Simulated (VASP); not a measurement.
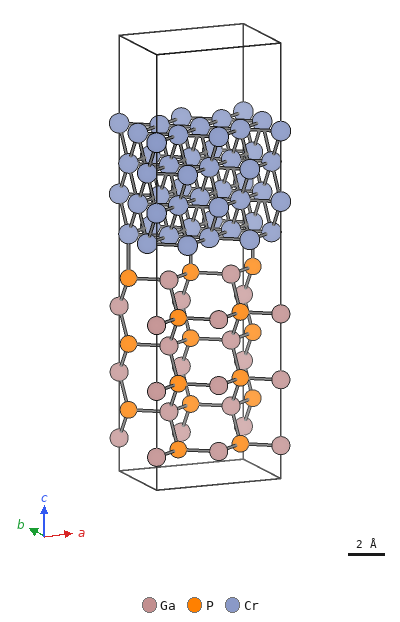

*The input geometry (ball-and-stick view of the 2 × 1 repeat of the cell, with the vacuum cut short, seen slightly off an axis).*

# Geometry relaxation of Cr8Ga3P3 (part 1 of 6)

- system: Cr8Ga3P3 (interface cell, 28 atoms in the cell)
- method: Kohn-Sham DFT of a periodic cell, LDA, VASP PAW LDA potentials, recommended (VASP 6.6.1)

The run did not end well.

INCAR:
```
PREC = Accurate
ENCUT = 520
EDIFF = 1E-6
ISMEAR = 1
SIGMA = 0.1
LREAL = F
LASPH = T
NELM = 120
ALGO = Normal
ISIF = 2
LWAVE = F
LCHARG = F
LDIPOL = T
IDIPOL = 3
DIPOL = 0.5 0.5 0.553
IBRION = 2
NSW = 90
EDIFFG = -0.02
KPAR = 8
```

KPOINTS:
```
Automatic mesh
0
Gamma
  9 6 1
```

POSCAR:
```
Cr8Ga3P3
1.0
    3.8135683000      0.0000000000      0.0000000000
    0.0000000000      5.3932000000      0.0000000000
    0.0000000000      0.0000000000     30.2084777900
Ga P Cr
6 6 16
Direct
    0.0000000000      0.0000000000      0.1986197400
    0.5000000000      0.5000000000      0.2617395700
    0.0000000000      0.0000000000      0.3248626800
    0.5000000000      0.5000000000      0.3879825100
    0.0000000000      0.0000000000      0.4511023400
    0.5000000000      0.5000000000      0.5142254500
    0.5000000000      0.2500000000      0.1986197400
    0.0000000000      0.7500000000      0.2617395700
    0.5000000000      0.2500000000      0.3248626800
    0.0000000000      0.7500000000      0.3879825100
    0.5000000000      0.2500000000      0.4511023400
    0.0000000000      0.7500000000      0.5142254500
    1.0000000000      0.7500000000      0.5986388400
    0.5000000000      0.5000000000      0.5986388400
    1.0000000000      0.2500000000      0.5986388400
    0.5000000000      0.0000000000      0.5986388400
    1.0000000000      0.5000000000      0.6662204100
    0.5000000000      0.2500000000      0.6662204100
    1.0000000000      0.0000000000      0.6662204100
    0.5000000000      0.7500000000      0.6662204100
    1.0000000000      0.2500000000      0.7338019800
    0.5000000000      1.0000000000      0.7338019800
    0.0000000000      0.7500000000      0.7338019800
    0.5000000000      0.5000000000      0.7338019800
    1.0000000000      0.0000000000      0.8013802600
    0.5000000000      0.7500000000      0.8013802600
    0.0000000000      0.5000000000      0.8013802600
    0.5000000000      0.2500000000      0.8013802600
```

Launch command:
```bash
cat potpaw_LDA.64/Ga_d/POTCAR potpaw_LDA.64/P/POTCAR potpaw_LDA.64/Cr_pv/POTCAR > POTCAR
mpirun -np 8 vasp_std > vasp.out
```

OSZICAR:
```
N       E                     dE             d eps       ncg     rms          rms(c)
DAV:   1     0.446966837917E+04    0.44697E+04   -0.15247E+05  7720   0.217E+03
DAV:   2     0.478913312339E+03   -0.39908E+04   -0.39120E+04  7200   0.705E+02
DAV:   3    -0.159374726379E+03   -0.63829E+03   -0.57439E+03  8544   0.255E+02
DAV:   4    -0.243090493104E+03   -0.83716E+02   -0.78231E+02  9984   0.820E+01
DAV:   5    -0.248893023858E+03   -0.58025E+01   -0.56526E+01 10408   0.192E+01    0.464E+01
DAV:   6    -0.290786728216E+03   -0.41894E+02   -0.28368E+02  9940   0.709E+01    0.789E+01
DAV:   7    -0.862552745814E+03   -0.57177E+03   -0.76939E+03 11612   0.153E+02    0.115E+02
DAV:   8    -0.290824198097E+03    0.57173E+03   -0.41549E+03 10212   0.109E+02    0.103E+02
DAV:   9    -0.250337525858E+03    0.40487E+02   -0.85716E+02  9904   0.849E+01    0.645E+01
DAV:  10    -0.217625384331E+03    0.32712E+02   -0.51541E+02  9596   0.514E+01    0.202E+01
DAV:  11    -0.244625765946E+03   -0.27000E+02   -0.15392E+02 10784   0.487E+01    0.403E+01
DAV:  12    -0.232226427729E+03    0.12399E+02   -0.90473E+01  9696   0.285E+01    0.195E+01
DAV:  13    -0.224594019890E+03    0.76324E+01   -0.48364E+01 10608   0.215E+01    0.163E+01
DAV:  14    -0.223415624978E+03    0.11784E+01   -0.84167E+00  9568   0.132E+01    0.116E+01
DAV:  15    -0.223297306567E+03    0.11832E+00   -0.15651E+00 10432   0.529E+00    0.111E+01
DAV:  16    -0.222782891322E+03    0.51442E+00   -0.23008E+00 10024   0.444E+00    0.959E+00
DAV:  17    -0.222604160668E+03    0.17873E+00   -0.10133E+00 10448   0.456E+00    0.896E+00
DAV:  18    -0.222164272077E+03    0.43989E+00   -0.18689E+00  9808   0.496E+00    0.720E+00
DAV:  19    -0.221938967253E+03    0.22530E+00   -0.13904E+00  9348   0.478E+00    0.642E+00
DAV:  20    -0.221602825318E+03    0.33614E+00   -0.25539E+00  9960   0.621E+00    0.423E+00
DAV:  21    -0.221643384972E+03   -0.40560E-01   -0.13446E+00 10072   0.576E+00    0.432E+00
DAV:  22    -0.221626586460E+03    0.16799E-01   -0.37655E-01  9100   0.284E+00    0.406E+00
DAV:  23    -0.221571056273E+03    0.55530E-01   -0.12791E-01 10536   0.194E+00    0.361E+00
DAV:  24    -0.221511081467E+03    0.59975E-01   -0.13366E-01  9960   0.165E+00    0.294E+00
DAV:  25    -0.221499997738E+03    0.11084E-01   -0.11582E-01 10376   0.171E+00    0.284E+00
DAV:  26    -0.221484188220E+03    0.15810E-01   -0.64175E-02 11172   0.135E+00    0.280E+00
DAV:  27    -0.221461633695E+03    0.22555E-01   -0.52855E-02  9792   0.112E+00    0.247E+00
DAV:  28    -0.221412808255E+03    0.48825E-01   -0.46794E-02 10872   0.116E+00    0.156E+00
DAV:  29    -0.221398490921E+03    0.14317E-01   -0.19561E-02 10016   0.795E-01    0.139E+00
DAV:  30    -0.221380599090E+03    0.17892E-01   -0.16894E-02 11152   0.856E-01    0.117E+00
DAV:  31    -0.221363727276E+03    0.16872E-01   -0.24927E-02 11056   0.105E+00    0.936E-01
DAV:  32    -0.221361472180E+03    0.22551E-02   -0.17836E-02  8836   0.493E-01    0.835E-01
DAV:  33    -0.221358478321E+03    0.29939E-02   -0.42993E-03 12056   0.309E-01    0.714E-01
DAV:  34    -0.221357690159E+03    0.78816E-03   -0.24428E-03  9068   0.195E-01    0.674E-01
DAV:  35    -0.221356704135E+03    0.98602E-03   -0.11497E-03 11312   0.238E-01    0.600E-01
DAV:  36    -0.221355786260E+03    0.91788E-03   -0.14867E-03  9268   0.277E-01    0.523E-01
DAV:  37    -0.221354938590E+03    0.84767E-03   -0.25110E-03 10920   0.358E-01    0.391E-01
DAV:  38    -0.221358229975E+03   -0.32914E-02   -0.14707E-02 10432   0.790E-01    0.209E-01
DAV:  39    -0.221359638978E+03   -0.14090E-02   -0.51802E-03  8440   0.218E-01    0.196E-01
DAV:  40    -0.221359416544E+03    0.22243E-03   -0.79287E-04  9712   0.952E-02    0.173E-01
DAV:  41    -0.221359228640E+03    0.18790E-03   -0.48249E-05 10424   0.217E-02    0.167E-01
DAV:  42    -0.221358844183E+03    0.38446E-03   -0.43287E-05  9552   0.475E-02    0.162E-01
DAV:  43    -0.221356704085E+03    0.21401E-02   -0.16701E-03 10944   0.281E-01    0.124E-01
DAV:  44    -0.221355244207E+03    0.14599E-02   -0.15559E-03 10660   0.198E-01    0.910E-02
DAV:  45    -0.221355108766E+03    0.13544E-03   -0.57600E-04  8600   0.818E-02    0.831E-02
DAV:  46    -0.221354972212E+03    0.13655E-03   -0.10275E-04  9816   0.504E-02    0.756E-02
DAV:  47    -0.221354836293E+03    0.13592E-03   -0.42919E-05  9472   0.440E-02    0.681E-02
DAV:  48    -0.221354600543E+03    0.23575E-03   -0.11415E-04 10140   0.736E-02    0.625E-02
DAV:  49    -0.221354444453E+03    0.15609E-03   -0.11497E-04  9320   0.785E-02    0.562E-02
DAV:  50    -0.221354324452E+03    0.12000E-03   -0.67640E-05  9712   0.473E-02    0.492E-02
DAV:  51    -0.221354061903E+03    0.26255E-03   -0.26968E-04 10952   0.136E-01    0.271E-02
DAV:  52    -0.221354024552E+03    0.37350E-04   -0.12655E-04  8632   0.472E-02    0.258E-02
DAV:  53    -0.221354003976E+03    0.20576E-04   -0.53910E-05  9520   0.311E-02    0.246E-02
DAV:  54    -0.221354002116E+03    0.18605E-05   -0.16825E-05  7296   0.128E-02    0.255E-02
DAV:  55    -0.221353999216E+03    0.29000E-05   -0.10310E-06  5544   0.769E-03    0.244E-02
DAV:  56    -0.221353951456E+03    0.47760E-04   -0.70551E-05  9688   0.747E-02    0.163E-02
DAV:  57    -0.221353943581E+03    0.78748E-05   -0.19573E-05  8192   0.249E-02    0.160E-02
DAV:  58    -0.221353945037E+03   -0.14558E-05   -0.73224E-06  7128   0.758E-03    0.157E-02
DAV:  59    -0.221353943870E+03    0.11674E-05   -0.60262E-07  4440   0.589E-03    0.150E-02
DAV:  60    -0.221353942490E+03    0.13798E-05   -0.34814E-07  4520   0.418E-03    0.140E-02
DAV:  61    -0.221353936004E+03    0.64857E-05   -0.30607E-05  9136   0.489E-02    0.954E-03
DAV:  62    -0.221353937110E+03   -0.11060E-05   -0.10155E-05  7024   0.915E-03    0.133E-02
DAV:  63    -0.221353936948E+03    0.16279E-06   -0.62736E-07  4784   0.610E-03
   1 F= -.22135394E+03 E0= -.22135473E+03  d E =-.221354E+03
       N       E                     dE             d eps       ncg     rms          rms(c)
DAV:   1    -0.220297345175E+03    0.10566E+01   -0.11677E+02 10420   0.719E+01    0.444E+00
DAV:   2    -0.222086791217E+03   -0.17894E+01   -0.16040E+01  8704   0.163E+01    0.708E+00
DAV:   3    -0.222547622564E+03   -0.46083E+00   -0.66771E+00 10752   0.144E+01    0.855E+00
DAV:   4    -0.224266667383E+03   -0.17190E+01   -0.11452E+01 10720   0.167E+01    0.143E+01
DAV:   5    -0.221830901503E+03    0.24358E+01   -0.13187E+01 11416   0.126E+01    0.218E+00
DAV:   6    -0.221838841008E+03   -0.79395E-02   -0.55864E-01  9904   0.362E+00    0.214E+00
DAV:   7    -0.221823747752E+03    0.15093E-01   -0.15284E-01 10888   0.251E+00    0.149E+00
DAV:   8    -0.221821596546E+03    0.21512E-02   -0.60883E-02  9980   0.144E+00    0.122E+00
DAV:   9    -0.221820062881E+03    0.15337E-02   -0.44766E-02 11352   0.149E+00    0.965E-01
DAV:  10    -0.221819236597E+03    0.82628E-03   -0.36423E-02  9616   0.110E+00    0.761E-01
DAV:  11    -0.221817014661E+03    0.22219E-02   -0.16322E-02 11200   0.114E+00    0.572E-01
DAV:  12    -0.221814313777E+03    0.27009E-02   -0.12942E-02  9360   0.572E-01    0.381E-01
DAV:  13    -0.221814076304E+03    0.23747E-03   -0.12311E-02 10304   0.655E-01    0.286E-01
DAV:  14    -0.221813635697E+03    0.44061E-03   -0.49970E-03  9252   0.418E-01    0.235E-01
DAV:  15    -0.221813328832E+03    0.30686E-03   -0.33735E-03 10696   0.324E-01    0.167E-01
DAV:  16    -0.221813256734E+03    0.72098E-04   -0.11771E-03 10332   0.234E-01    0.143E-01
DAV:  17    -0.221813080730E+03    0.17600E-03   -0.82570E-04 10672   0.188E-01    0.577E-02
DAV:  18    -0.221813129710E+03   -0.48980E-04   -0.30967E-04  9880   0.118E-01    0.712E-02
DAV:  19    -0.221813100336E+03    0.29374E-04   -0.21929E-04 10344   0.916E-02    0.248E-02
DAV:  20    -0.221813110025E+03   -0.96882E-05   -0.49284E-05  9856   0.519E-02    0.311E-02
DAV:  21    -0.221813104101E+03    0.59233E-05   -0.32357E-05 10292   0.363E-02    0.140E-02
DAV:  22    -0.221813110804E+03   -0.67030E-05   -0.87759E-06  7616   0.151E-02    0.103E-02
DAV:  23    -0.221813112495E+03   -0.16907E-05   -0.93759E-06  8316   0.236E-02    0.112E-02
DAV:  24    -0.221813115340E+03   -0.28447E-05   -0.65231E-06  7648   0.239E-02    0.417E-03
DAV:  25    -0.221813116592E+03   -0.12520E-05   -0.36197E-06  6636   0.889E-03    0.376E-03
DAV:  26    -0.221813118147E+03   -0.15551E-05   -0.56448E-07  4512   0.680E-03    0.210E-03
DAV:  27    -0.221813118865E+03   -0.71854E-06   -0.26330E-07  4040   0.290E-03
   2 F= -.22181312E+03 E0= -.22181559E+03  d E =-.459182E+00
       N       E                     dE             d eps       ncg     rms          rms(c)
DAV:   1    -0.220551006786E+03    0.12621E+01   -0.11005E+02 10432   0.699E+01    0.428E+00
DAV:   2    -0.222262490048E+03   -0.17115E+01   -0.15082E+01  8876   0.159E+01    0.700E+00
DAV:   3    -0.224015152540E+03   -0.17527E+01   -0.10240E+01 10544   0.173E+01    0.134E+01
DAV:   4    -0.222818046806E+03    0.11971E+01   -0.12400E+01 10824   0.153E+01    0.899E+00
DAV:   5    -0.221991683971E+03    0.82636E+00   -0.33445E+00 10376   0.762E+00    0.193E+00
DAV:   6    -0.221984679687E+03    0.70043E-02   -0.33814E-01 10144   0.313E+00    0.183E+00
DAV:   7    -0.221983772987E+03    0.90670E-03   -0.13501E-01 10120   0.232E+00    0.142E+00
DAV:   8    -0.221973479032E+03    0.10294E-01   -0.83068E-02  9208   0.151E+00    0.113E+00
DAV:   9    -0.221973691738E+03   -0.21271E-03   -0.40755E-02 10712   0.111E+00    0.975E-01
DAV:  10    -0.221971904684E+03    0.17871E-02   -0.36695E-02  9736   0.108E+00    0.871E-01
DAV:  11    -0.221971031370E+03    0.87331E-03   -0.30693E-02 10564   0.101E+00    0.592E-01
DAV:  12    -0.221971293250E+03   -0.26188E-03   -0.11763E-02 10040   0.644E-01    0.570E-01
DAV:  13    -0.221968934105E+03    0.23591E-02   -0.61005E-03 10316   0.475E-01    0.311E-01
DAV:  14    -0.221967813383E+03    0.11207E-02   -0.32334E-03 10536   0.313E-01    0.248E-01
DAV:  15    -0.221967355984E+03    0.45740E-03   -0.15430E-03 10440   0.212E-01    0.121E-01
DAV:  16    -0.221967323463E+03    0.32521E-04   -0.62645E-04 10528   0.167E-01    0.137E-01
DAV:  17    -0.221967229131E+03    0.94332E-04   -0.58164E-04 10180   0.142E-01    0.512E-02
DAV:  18    -0.221967279013E+03   -0.49882E-04   -0.26019E-04 10272   0.940E-02    0.773E-02
DAV:  19    -0.221967265690E+03    0.13323E-04   -0.19889E-04 10260   0.943E-02    0.315E-02
DAV:  20    -0.221967263012E+03    0.26779E-05   -0.59061E-05  9512   0.582E-02    0.341E-02
DAV:  21    -0.221967257473E+03    0.55395E-05   -0.40110E-05  9768   0.384E-02    0.138E-02
DAV:  22    -0.221967264804E+03   -0.73319E-05   -0.12363E-05  8376   0.195E-02    0.137E-02
DAV:  23    -0.221967265888E+03   -0.10834E-05   -0.79926E-06  8016   0.167E-02    0.428E-03
DAV:  24    -0.221967269213E+03   -0.33248E-05   -0.15834E-06  5536   0.793E-03    0.597E-03
DAV:  25    -0.221967270465E+03   -0.12518E-05   -0.69726E-07  4612   0.607E-03    0.478E-03
DAV:  26    -0.221967273670E+03   -0.32055E-05   -0.10136E-06  4992   0.519E-03    0.226E-03
DAV:  27    -0.221967274528E+03   -0.85805E-06   -0.30274E-07  4500   0.329E-03
   3 F= -.22196727E+03 E0= -.22197004E+03  d E =-.613338E+00
       N       E                     dE             d eps       ncg     rms          rms(c)
DAV:   1    -0.221416349953E+03    0.55092E+00   -0.94211E+01 10392   0.531E+01    0.279E+00
DAV:   2    -0.222429304207E+03   -0.10130E+01   -0.85968E+00  9600   0.127E+01    0.587E+00
DAV:   3    -0.222409673729E+03    0.19630E-01   -0.29182E+00 10228   0.106E+01    0.448E+00
DAV:   4    -0.223253571378E+03   -0.84390E+00   -0.45569E+00 11040   0.991E+00    0.967E+00
DAV:   5    -0.222207564951E+03    0.10460E+01   -0.45467E+00 10340   0.737E+00    0.150E+00
DAV:   6    -0.222200977323E+03    0.65876E-02   -0.20554E-01  9848   0.203E+00    0.125E+00
DAV:   7    -0.222197267459E+03    0.37099E-02   -0.56879E-02 10112   0.132E+00    0.881E-01
DAV:   8    -0.222196046205E+03    0.12213E-02   -0.33017E-02  9472   0.957E-01    0.771E-01
DAV:   9    -0.222194911064E+03    0.11351E-02   -0.23207E-02 10096   0.882E-01    0.570E-01
DAV:  10    -0.222194796174E+03    0.11489E-03   -0.17199E-02 10196   0.762E-01    0.581E-01
DAV:  11    -0.222193068434E+03    0.17277E-02   -0.15837E-02 10168   0.717E-01    0.351E-01
DAV:  12    -0.222193216483E+03   -0.14805E-03   -0.56906E-03  9952   0.409E-01    0.340E-01
DAV:  13    -0.222192257370E+03    0.95911E-03   -0.31557E-03 10256   0.306E-01    0.149E-01
DAV:  14    -0.222192123335E+03    0.13404E-03   -0.98501E-04 10384   0.159E-01    0.894E-02
DAV:  15    -0.222192055717E+03    0.67618E-04   -0.35389E-04 10132   0.113E-01    0.651E-02
DAV:  16    -0.222192078145E+03   -0.22429E-04   -0.26971E-04  9720   0.888E-02    0.690E-02
DAV:  17    -0.222192046115E+03    0.32030E-04   -0.18303E-04 10176   0.784E-02    0.230E-02
DAV:  18    -0.222192052992E+03   -0.68768E-05   -0.57112E-05  9608   0.465E-02    0.274E-02
DAV:  19    -0.222192058873E+03   -0.58805E-05   -0.27208E-05  9352   0.359E-02    0.115E-02
DAV:  20    -0.222192062194E+03   -0.33213E-05   -0.12359E-05  8136   0.219E-02    0.140E-02
DAV:  21    -0.222192063933E+03   -0.17385E-05   -0.57206E-06  7960   0.173E-02    0.495E-03
DAV:  22    -0.222192066793E+03   -0.28602E-05   -0.28043E-06  6760   0.897E-03    0.624E-03
DAV:  23    -0.222192070558E+03   -0.37656E-05   -0.11784E-06  4964   0.731E-03    0.311E-03
DAV:  24    -0.222192072852E+03   -0.22939E-05   -0.64326E-07  4592   0.493E-03    0.312E-03
DAV:  25    -0.222192074884E+03   -0.20314E-05   -0.38750E-07  4436   0.392E-03    0.164E-03
DAV:  26    -0.222192077839E+03   -0.29558E-05   -0.45481E-07  4740   0.234E-03    0.172E-03
DAV:  27    -0.222192079299E+03   -0.14599E-05   -0.17786E-07  4192   0.231E-03    0.162E-03
DAV:  28    -0.222192082756E+03   -0.34570E-05   -0.44706E-07  4856   0.200E-03    0.213E-03
DAV:  29    -0.222192083642E+03   -0.88556E-06   -0.98065E-08  4072   0.163E-03
   4 F= -.22219208E+03 E0= -.22219449E+03  d E =-.224809E+00
       N       E                     dE             d eps       ncg     rms          rms(c)
DAV:   1    -0.221533237275E+03    0.65885E+00   -0.89507E+01 10472   0.519E+01    0.272E+00
DAV:   2    -0.222514088925E+03   -0.98085E+00   -0.81970E+00  9688   0.124E+01    0.591E+00
DAV:   3    -0.222480715091E+03    0.33374E-01   -0.29099E+00 10428   0.105E+01    0.437E+00
DAV:   4    -0.223299491867E+03   -0.81878E+00   -0.45451E+00 10792   0.990E+00    0.951E+00
DAV:   5    -0.222279563845E+03    0.10199E+01   -0.43349E+00 10332   0.726E+00    0.145E+00
DAV:   6    -0.222275294351E+03    0.42695E-02   -0.19151E-01  9744   0.194E+00    0.124E+00
DAV:   7    -0.222272066679E+03    0.32277E-02   -0.54393E-02 10208   0.127E+00    0.909E-01
DAV:   8    -0.222270044348E+03    0.20223E-02   -0.30284E-02  9424   0.937E-01    0.711E-01
DAV:   9    -0.222269958947E+03    0.85401E-04   -0.21376E-02 10328   0.861E-01    0.570E-01
DAV:  10    -0.222269332925E+03    0.62602E-03   -0.16198E-02 10080   0.749E-01    0.517E-01
DAV:  11    -0.222268473750E+03    0.85918E-03   -0.17799E-02 10352   0.735E-01    0.400E-01
DAV:  12    -0.222268317754E+03    0.15600E-03   -0.60156E-03  9744   0.418E-01    0.348E-01
DAV:  13    -0.222267096048E+03    0.12217E-02   -0.36917E-03 10200   0.319E-01    0.158E-01
DAV:  14    -0.222266938299E+03    0.15775E-03   -0.10898E-03 10104   0.166E-01    0.780E-02
DAV:  15    -0.222266911170E+03    0.27130E-04   -0.28845E-04  9840   0.101E-01    0.664E-02
DAV:  16    -0.222266924949E+03   -0.13779E-04   -0.25551E-04  9652   0.870E-02    0.612E-02
DAV:  17    -0.222266900027E+03    0.24921E-04   -0.16384E-04  9744   0.710E-02    0.286E-02
DAV:  18    -0.222266899719E+03    0.30858E-06   -0.52113E-05  9512   0.436E-02    0.198E-02
DAV:  19    -0.222266906395E+03   -0.66759E-05   -0.16693E-05  9192   0.241E-02    0.117E-02
DAV:  20    -0.222266907971E+03   -0.15761E-05   -0.77193E-06  8008   0.173E-02    0.117E-02
DAV:  21    -0.222266910511E+03   -0.25403E-05   -0.37050E-06  7096   0.133E-02    0.579E-03
DAV:  22    -0.222266911525E+03   -0.10139E-05   -0.14925E-06  5468   0.758E-03    0.413E-03
DAV:  23    -0.222266914522E+03   -0.29967E-05   -0.78524E-07  4696   0.512E-03    0.272E-03
DAV:  24    -0.222266915444E+03   -0.92247E-06   -0.39176E-07  4296   0.418E-03
   5 F= -.22226692E+03 E0= -.22226903E+03  d E =-.299641E+00
       N       E                     dE             d eps       ncg     rms          rms(c)
DAV:   1    -0.221501633176E+03    0.76528E+00   -0.84606E+01 10520   0.544E+01    0.289E+00
DAV:   2    -0.223318152378E+03   -0.18165E+01   -0.12208E+01  9576   0.150E+01    0.102E+01
DAV:   3    -0.223058944458E+03    0.25921E+00   -0.11510E+01 10344   0.150E+01    0.750E+00
DAV:   4    -0.222524593354E+03    0.53435E+00   -0.40587E+00 10100   0.884E+00    0.461E+00
DAV:   5    -0.222393032812E+03    0.13156E+00   -0.64204E-01  9672   0.410E+00    0.174E+00
DAV:   6    -0.222372572520E+03    0.20460E-01   -0.16285E-01 10136   0.225E+00    0.119E+00
DAV:   7    -0.222370569084E+03    0.20034E-02   -0.60472E-02 10000   0.154E+00    0.886E-01
DAV:   8    -0.222368055246E+03    0.25138E-02   -0.52753E-02  9596   0.120E+00    0.802E-01
DAV:   9    -0.222367421754E+03    0.63349E-03   -0.21188E-02 10008   0.917E-01    0.671E-01
```

Time and hardware: the LDA relaxation behind this (28 atoms in its input) was stopped at its time limit after 2.5 h of wall time on 8 MPI ranks of Intel Xeon 6975P-C (Granite Rapids). The host was shared with other jobs, which can slow a run.
